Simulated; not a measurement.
# States layer by layer in Br/Pt(111)

The density of states of Br/Pt(111), projected onto the atoms of each layer (PBE, 6 × 6 k-points in the plane). Symbols along the top name the layers, the dashed line is the Fermi level. The brightest or darkest 1 % of values share one colour.

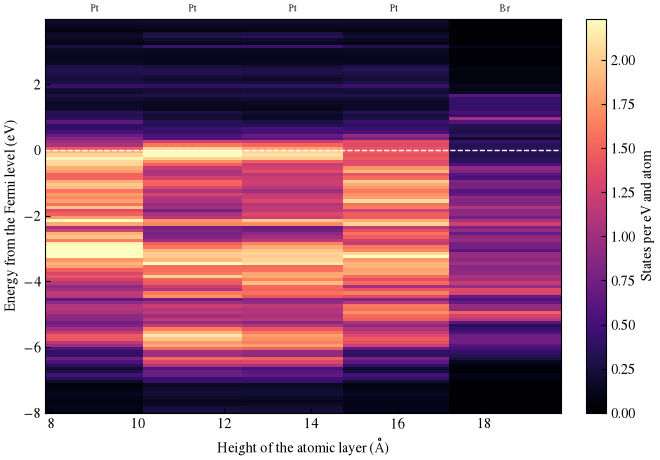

Within 1 eV of the Fermi level the Pt layer at 9.0 Å has the most states, 1.30 per eV and atom, and the Br layer at 18.5 Å the fewest, 0.49. There is one Br atom to 13.3 Å² of surface. Br sits on the upper face alone, in fcc hollows; whether it would rather sit elsewhere isn't told here. The lower face is bare. Spin–orbit coupling is left out.

Values given without a source come from calculations.

Measured cost: 14 min on 4 threads of Arm Neoverse V1, shared host (relaxation of atoms and DOS, PBE, Pt8Br, 18 atoms, k-mesh 6×6×1, cutoff 420 eV).
